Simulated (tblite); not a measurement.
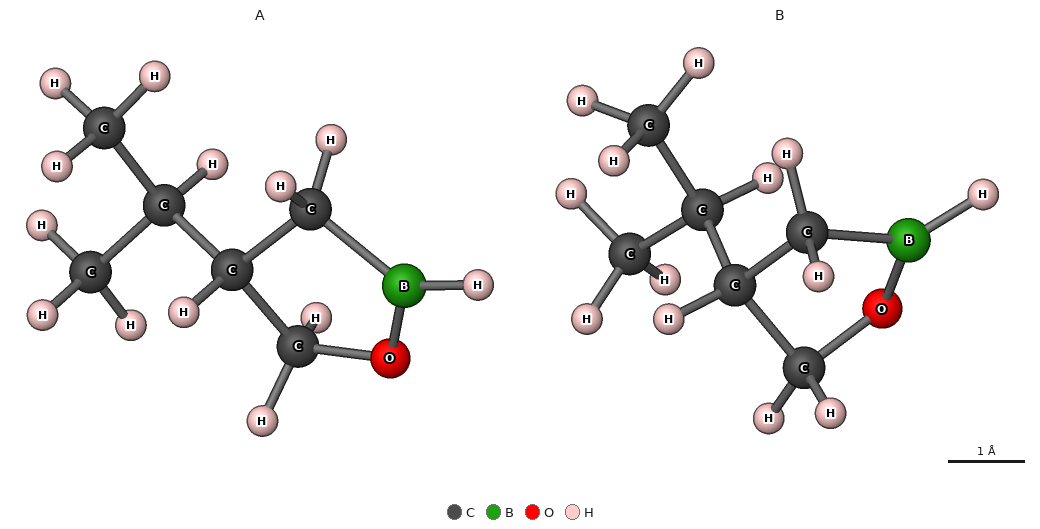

Two geometries of C6H13BO, drawn at one scale. One is the start of a relaxation, the other its converged end. The picture is a ball-and-stick view, seen at a tilt.

Computed with tblite, GFN2-xTB geometry optimisation, gas phase. 

Question: Which of the two is the end point?

Answer: Structure A is the relaxed one. The energy falls by 1.333 eV in 151 geometry steps. The atom that moves furthest after the best rigid fit is an H atom (1.73 Å). Largest moves by element: H 1.73 Å, O 1.14 Å, B 0.92 Å, C 0.50 Å. Some distances before and after: B–O 1.458 → 1.332 Å, C–C 1.499 → 1.542 Å, C–H 1.126 → 1.088 Å, C–O 1.396 → 1.418 Å. Bond angles that change, for instance: B–O–C 103.8° → 112.2°, C–C–O 100.1° → 107.6°, B–C–H 108.9° → 116.5°. Groups turn about C–C by about 90°, C–O by about 70°, C–C by about 65°. The run took 1.7 s on 1 thread of Arm Neoverse N1, on a shared host.
